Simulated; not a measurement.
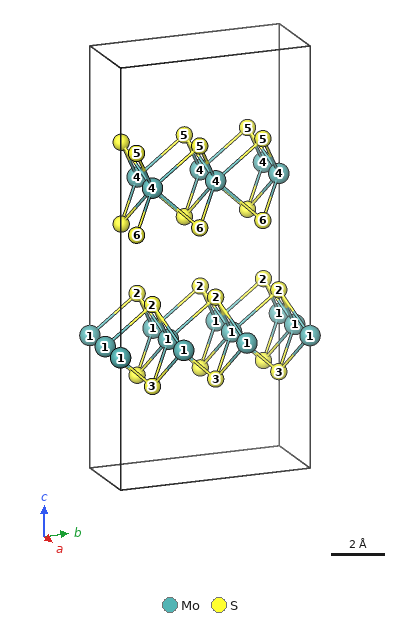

**Figure 1.** The structure (ball-and-stick view of the 2 × 3 repeat of the cell, with the vacuum cut short, seen slightly off an axis; atoms are numbered from 1 in the order of the input). An atom can appear more than once, as a periodic image.

**Single-point calculation, with input and output: MoS2**

The run: single-point calculation of MoS2 (slab, 6 atoms in the cell). Method and program: DFT, PBE, dispersion d3bj, plane waves, PAW, PAW set soft_1, no spin polarisation.

Figures and captions count atoms from 1; the log counts them from 0 in places.

### The input
```yaml
crystal:
  lattice:
    - [3.1540364383, 0.0, 0.0]
    - [-1.5770182191, 2.73147568, 0.0]
    - [0.0, 0.0, 23.7698264192]
  atoms:
    - { symbol: Mo, position: [0.0, 0.0, 0.2552616819] }
    - { symbol: S, position: [0.3333333333, 0.6666666667, 0.3210365571] }
    - { symbol: S, position: [0.3333333333, 0.6666666667, 0.1893156442] }
    - { symbol: Mo, position: [0.3333333333, 0.6666666667, 0.5084022922] }
    - { symbol: S, position: [0.6666666667, 1.3333333333, 0.5743141207] }
    - { symbol: S, position: [0.6666666667, 1.3333333333, 0.4425785777] }
basis:
  ecutwfc: 420
kpoints:
  mp_grid: { grid: [9, 9, 1] }
hamiltonian:
  xc: pbe
  pseudopotentials: { kind: paw, paw: { folder: soft_1 } }
  dispersion: d3bj
scf:
  occupations: { method: gaussian, width: 0.05 }
  initial_density: { chi_scale: 0.1 }
output:
  forces: true
  eigenvalues: true
efield:
  axis: 3
  dipole_correction: true
  ramp_width: 0.04
```

Run on 1 thread of Arm Neoverse V2, 24 GiB of memory available, shared host.

Launched with:
```bash
dft run input.yaml --threads 1 --pin off --max-ram 3072MiB --backend cpu --events-out ev --progress --plain --runs-dir out
```

### Log
```
Engine: dft, aarch64-unknown-linux-gnu
Pseudopotentials: kind: paw
Pseudopotential: Mo, paw, valence charge 14, recommended cutoff 420 eV (normal), [file]
Pseudopotential: S, paw, valence charge 6, recommended cutoff 420 eV (normal), [file]
Functional definition: PBE
  parameter kappa = 0.804
  parameter beta = 0.06672455060314922
  exchange = pbe_x(kappa = kappa, mu = beta*pi^2/3)
  correlation = pbe_c(beta = beta)
Crystal: 6 atoms, lattice volume = 204.781 Å³
Basis set: ecut = 420 eV, 3943 PW (Γ), exchange–correlation on 48×48×320 points (8 copies of the dense FFT grid, shifted against one another)
Bands: 32, of which v1, the nominal top of the filled ones, is band 26 counted from 1 (25 counted from 0)
Symmetry: 6 space group operations
Space group: P3m1 (ITA 156), of the structure as read, at distance tolerance 5.9e-5 Å
k-points: 12 of 81 (time reversal used)
Non-local potential: Mo, projectors of the file, l = 0: 3, l = 1: 2, l = 2: 2, l = 3: 1
Non-local potential: S, projectors of the file, l = 0: 2, l = 1: 2, l = 2: 1
PAW form: soft (Blöchl's): semilocal exchange-correlation on the pseudo side does not see the compensation charge
PAW one-centre angular grid: Mo, 590 points (default); XC on 64 Gauss nodes
PAW one-centre angular grid: S, 110 points (default); XC on 64 Gauss nodes
Initial density: superposition of atomic densities (chi_scale 0.1, normalization cell, long waves kept (reshape's long-wave potential 0.31 eV rms))
Initial wavefunctions: pseudopotential atomic-orbital guess
Functional: x = pbe(κ = 0.804, μ = 0.2195149727645171), c = pbe(β = 0.06672455060314922)
SCF iter   1: F=—  HF=-13529.426746 eV  |F-HF|=—  |Δ(HF+E_count)|=         —  Δρ=4.38e-2  dr2=5.04e0  ethr=3.10e-3  p=0.000 e·Å  D=4.16e-5 V/Å  ΔV_dip=-0.00 eV  dr2_dipole=9.39e-5  V_vac-E_F(+/−)=6.13/6.13 eV  ⟨swp⟩=11.8  Hψ=2494  notcnv=0
efield: sawtooth ramp at fractional position 0.8618 (placed from the atoms, in the widest stretch of the axis that holds none; the zero of the levels goes with the place), width 0.0400; the density the first Hamiltonian is built on has a dipole p = 0.000 e·Å; the dipole correction subtracts the counter field D = 4.16e-5 V/Å, which shifts the + side's vacuum level by -0.00 eV against the − side's; the planar-averaged density in the ramp window peaks in size at 3.5e-6 e/Å³
preconditioner: auto → none  [insulator: Δε(μ)=1.082 eV  Ē_g=8.203 eV  σ=0.050 eV  W_gap=1.00  n_scr=16 (ndim 8)  ℏωp=15.6 eV  f_vac=0.470  D(μ)=0.00/eV (n_scr^D=0)  ε∞_Penn≈4.6]
SCF iter   2: F=—  HF=-13528.142682 eV  |F-HF|=—  |Δ(HF+E_count)|=    1.28e0  Δρ=2.39e-2  dr2=1.77e0  ethr=3.10e-3  p=0.007 e·Å  D=6.48e-3 V/Å  ΔV_dip=-0.15 eV  dr2_dipole=9.73e-4  V_vac-E_F(+/−)=4.99/5.14 eV  ⟨swp⟩=3.8  Hψ=1032  notcnv=0  defer=17
SCF iter   3: F=—  HF=-13528.257505 eV  |F-HF|=—  |Δ(HF+E_count)|=   1.15e-1  Δρ=2.13e-2  dr2=2.72e0  ethr=3.10e-3  p=-0.009 e·Å  D=-7.80e-3 V/Å  ΔV_dip=0.19 eV  dr2_dipole=9.05e-3  V_vac-E_F(+/−)=4.52/4.33 eV  ⟨swp⟩=4.7  Hψ=941  notcnv=0  defer=16
SCF iter   4: F=—  HF=-13527.908516 eV  |F-HF|=—  |Δ(HF+E_count)|=   3.49e-1  Δρ=9.48e-3  dr2=3.17e-1  ethr=3.10e-3  p=0.010 e·Å  D=8.62e-3 V/Å  ΔV_dip=-0.20 eV  dr2_dipole=1.96e-3  V_vac-E_F(+/−)=4.49/4.69 eV  ⟨swp⟩=2.9  Hψ=698  notcnv=0  defer=17
SCF iter   5: F=—  HF=-13528.047344 eV  |F-HF|=—  |Δ(HF+E_count)|=   1.39e-1  Δρ=8.97e-3  dr2=1.83e0  ethr=6.09e-4  p=-0.043 e·Å  D=-3.82e-2 V/Å  ΔV_dip=0.91 eV  dr2_dipole=1.36e-1  V_vac-E_F(+/−)=6.04/5.14 eV  ⟨swp⟩=4.9  Hψ=985  notcnv=0  defer=21  recentre
SCF iter   6: F=—  HF=-13527.874372 eV  |F-HF|=—  |Δ(HF+E_count)|=   1.73e-1  Δρ=1.08e-3  dr2=4.66e-3  ethr=6.09e-4  p=0.009 e·Å  D=7.86e-3 V/Å  ΔV_dip=-0.19 eV  dr2_dipole=1.52e-3  V_vac-E_F(+/−)=4.70/4.89 eV  ⟨swp⟩=3.9  Hψ=952  notcnv=0  defer=18
SCF iter   7: F=—  HF=-13527.873759 eV  |F-HF|=—  |Δ(HF+E_count)|=   6.13e-4  Δρ=8.02e-4  dr2=3.00e-3  ethr=8.97e-6  p=0.003 e·Å  D=2.52e-3 V/Å  ΔV_dip=-0.06 eV  dr2_dipole=2.46e-5  V_vac-E_F(+/−)=4.75/4.81 eV  ⟨swp⟩=3.1  Hψ=698  notcnv=0  defer=18
SCF iter   8: F=—  HF=-13527.873409 eV  |F-HF|=—  |Δ(HF+E_count)|=   3.49e-4  Δρ=4.52e-4  dr2=2.39e-4  ethr=5.77e-6  p=0.004 e·Å  D=3.64e-3 V/Å  ΔV_dip=-0.09 eV  dr2_dipole=9.70e-6  V_vac-E_F(+/−)=4.74/4.82 eV  ⟨swp⟩=2.0  Hψ=495  notcnv=0  defer=18
SCF iter   9: F=—  HF=-13527.873492 eV  |F-HF|=—  |Δ(HF+E_count)|=   8.30e-5  Δρ=3.11e-4  dr2=6.51e-4  ethr=4.61e-7  p=0.003 e·Å  D=3.05e-3 V/Å  ΔV_dip=-0.07 eV  dr2_dipole=9.60e-6  V_vac-E_F(+/−)=4.74/4.81 eV  ⟨swp⟩=2.2  Hψ=669  notcnv=0  defer=18
SCF iter  10: F=—  HF=-13527.873414 eV  |F-HF|=—  |Δ(HF+E_count)|=   7.78e-5  Δρ=9.43e-5  dr2=2.33e-5  ethr=4.61e-7  p=0.004 e·Å  D=3.26e-3 V/Å  ΔV_dip=-0.08 eV  dr2_dipole=7.24e-8  V_vac-E_F(+/−)=4.75/4.82 eV  ⟨swp⟩=2.2  Hψ=532  notcnv=0  defer=18
SCF iter  11: F=—  HF=-13527.873318 eV  |F-HF|=—  |Δ(HF+E_count)|=   9.63e-5  Δρ=3.62e-5  dr2=1.28e-6  ethr=4.49e-8  p=0.004 e·Å  D=3.34e-3 V/Å  ΔV_dip=-0.08 eV  dr2_dipole=5.21e-11  V_vac-E_F(+/−)=4.74/4.82 eV  ⟨swp⟩=2.1  Hψ=520  notcnv=0  defer=18
SCF iter  12: F=—  HF=-13527.873318 eV  |F-HF|=—  |Δ(HF+E_count)|=   3.48e-7  Δρ=9.07e-6  dr2=1.72e-7  ethr=2.46e-9  p=0.004 e·Å  D=3.32e-3 V/Å  ΔV_dip=-0.08 eV  dr2_dipole=1.39e-10  V_vac-E_F(+/−)=4.75/4.82 eV  ⟨swp⟩=2.9  Hψ=803  notcnv=0  defer=18
SCF iter  13: F=—  HF=-13527.873319 eV  |F-HF|=—  |Δ(HF+E_count)|=   2.14e-8  Δρ=4.94e-6  dr2=3.25e-7  ethr=1.92e-10  p=0.004 e·Å  D=3.31e-3 V/Å  ΔV_dip=-0.08 eV  dr2_dipole=3.39e-8  V_vac-E_F(+/−)=4.75/4.82 eV  ⟨swp⟩=15.1  Hψ=2081  notcnv=0
SCF iter  14: F=-13527.873318 eV  HF=-13527.873318 eV  |F-HF|=2.42e-8  |Δ(HF+E_count)|=   2.60e-8  Δρ=1.86e-6  dr2=2.44e-8  ethr=1.92e-10  p=0.004 e·Å  D=3.34e-3 V/Å  ΔV_dip=-0.08 eV  dr2_dipole=4.62e-9  V_vac-E_F(+/−)=4.75/4.82 eV  ⟨swp⟩=3.8  Hψ=1621  notcnv=0
SCF 1 converged in 14 iterations: F = -13527.873318 eV  dr2 = 2.44e-8
  greatest PAW one-centre occupation: 0.999 electrons in one spin orbital (limit 2), on the Mo atom at site 3 (counted from 0), in its partial waves of l = 0
```

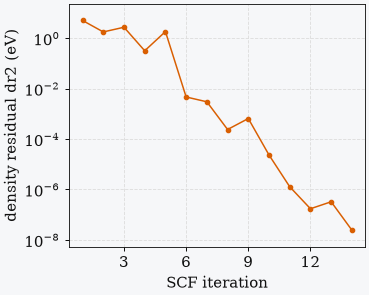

**Figure 2.** Convergence of the self-consistent field: density residual dr2 against the SCF iteration. The residual falls unevenly and jumps up by a factor of two or more 2 times on the way down.

```
SCF converged after 14 iterations
Free energy (F): -13527.873318 eV
Harris-Foulkes:  -13527.873318 eV  (|F-HF|=2.42e-8)
Internal energy: -13527.873318 eV  (E = F + TS)
E sigma→0 (E₀):  -13527.873318 eV
Fermi energy:    3.663607 eV
Dipole field:    D = 0.003247 V/Å  (p = 0.003674 e·Å, saw-weighted, corrected)
Work function:   Φ+ = 4.7465 eV   Φ− = 4.8237 eV
Levels:          The Fermi level and band energies are counted from a zero that moves with the ramp; work functions are not
--- Per-component energies (eV) ---
  E_band       = -713.344773
  E_kinetic    = 1269.733781
  E_local      = -35095.061669  (includes V_loc(G=0)·N_el)
  E_nonlocal   = 433.790485
  E_hartree    = 16903.687014
  E_xc         = -709.366328
  E_vxc        = -772.100982  (∫ρ·V_xc dr)
  E_paw        = -8857.264064  (= ΣΔE_a)
  E_vpaw       = -357.096384  (= ΣTr[D̂ρ^β])
  E_aug_tail   = 0.000088  (compensation charges beyond the density's cutoff)
  E_efield     = 0.000006  (sawtooth field / dipole correction)
  E_vefield    = -0.000018  (∫n·V_field dr)
  E_ewald      = 12528.869294
  E_disp       = -2.261924  (pairwise vdW)
  E_smearing   = -0.000000  (= −TS)
  E_closure    = -0.000000  (closes the sum)
  Σ components = -13527.873318   (vs F -13527.873318, Δ=0.00e0)
--- Forces (eV/Å), atoms counted from 1 ---
  atom   1  Mo    -0.00000000    -0.00000000    -0.00019879
  atom   2  S      0.00000000     0.00000000     0.00034828
  atom   3  S      0.00000000    -0.00000000    -0.00106419
  atom   4  Mo    -0.00000000     0.00000000     0.00227007
  atom   5  S      0.00000000    -0.00000000    -0.00041325
  atom   6  S      0.00000000    -0.00000000    -0.00087271
  max |Σ_I F_I| component: 6.94e-5 eV/Å
--- Band table (eV; the first three rows and the last of 12) ---
  k-point 0: bands = ["-58.3471", "-58.2719", "-32.5026", "-32.4275", "-32.2607", "-32.2607", "-32.1858", "-32.1858", "-11.7853", "-11.5820", "-10.5011", "-10.2100", "-3.5314", "-2.8972", "-0.1037", "-0.1037", "-0.0293", "-0.0293", "0.0883", "1.0205", "1.0205", "1.0977", "1.0977", "1.2600", "2.2568", "3.0721", "5.2924", "5.2924", "5.3855", "5.3855", "5.5462", "5.5462"]
  k-point 1: bands = ["-58.3421", "-58.2670", "-32.4929", "-32.4179", "-32.3097", "-32.2718", "-32.2347", "-32.1969", "-11.5977", "-11.3958", "-10.4149", "-10.1386", "-3.3253", "-2.6944", "-0.5036", "-0.4297", "-0.3427", "0.0897", "0.1653", "0.2785", "0.7334", "0.8138", "1.2304", "1.6745", "2.2150", "2.7880", "5.1003", "5.1242", "5.1966", "5.2997", "5.3351", "5.4522"]
  k-point 2: bands = ["-58.3296", "-58.2545", "-32.4684", "-32.4320", "-32.3933", "-32.3571", "-32.2998", "-32.2249", "-11.0850", "-10.8911", "-10.1798", "-9.9468", "-2.8996", "-2.3449", "-1.2564", "-1.1871", "-1.0378", "-0.6727", "0.1479", "0.2350", "0.5943", "0.6758", "1.0567", "1.4991", "1.8541", "2.0243", "4.5487", "4.9201", "4.9373", "5.0823", "5.2974", "5.6368"]
  k-point 11: bands = ["-58.2995", "-58.2243", "-32.5673", "-32.5209", "-32.4924", "-32.4460", "-32.4091", "-32.3340", "-9.4812", "-9.4269", "-9.4115", "-9.3477", "-3.0261", "-2.9617", "-2.2305", "-2.1254", "-1.6543", "-1.6442", "-1.0943", "-1.0487", "-0.4417", "-0.3779", "0.2510", "0.4164", "2.4789", "2.5649", "4.2566", "4.3287", "5.4805", "5.4953", "6.1486", "6.2091"]
```

### Summary

- outcome: converged
- electrons treated: 52
- free energy: −13527.8733 eV
- Fermi energy: 3.664 eV
- gap on the k-point mesh: 1.18 eV
- largest force (length of the vector): 0.002 eV/Å
- wall time: 10 s
- peak memory: 0.35 GiB

Settings chosen away from the usual ones: scf.initial_density.chi_scale set to 0.1.
